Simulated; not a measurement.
The neptunium ion Np⁶⁴⁺ in the configuration [Ar] 3d10 4s1 (high spin). Computed with the in-house radial solver: scalar-relativistic Kohn-Sham, LB94 model potential, spin-polarised, spherical densities, finite nucleus.

Wanted: the radial spin density.

The curve integrates to 1 unpaired electron, held by 4s (+1). Its largest value, 5.26 electrons/bohr, lies near r = 0.28 bohr. Regions of the opposite sign are negligible.

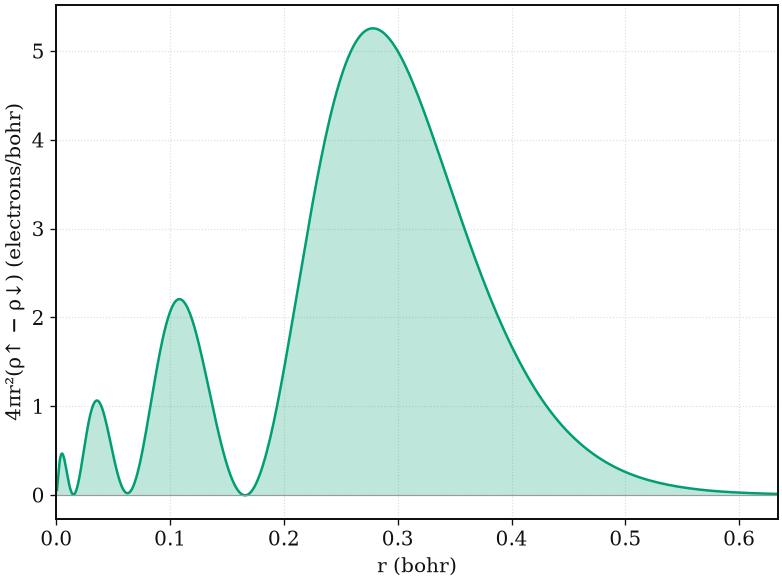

Cost: the run behind this took 0.29 s of wall time on one thread (processor not recorded).
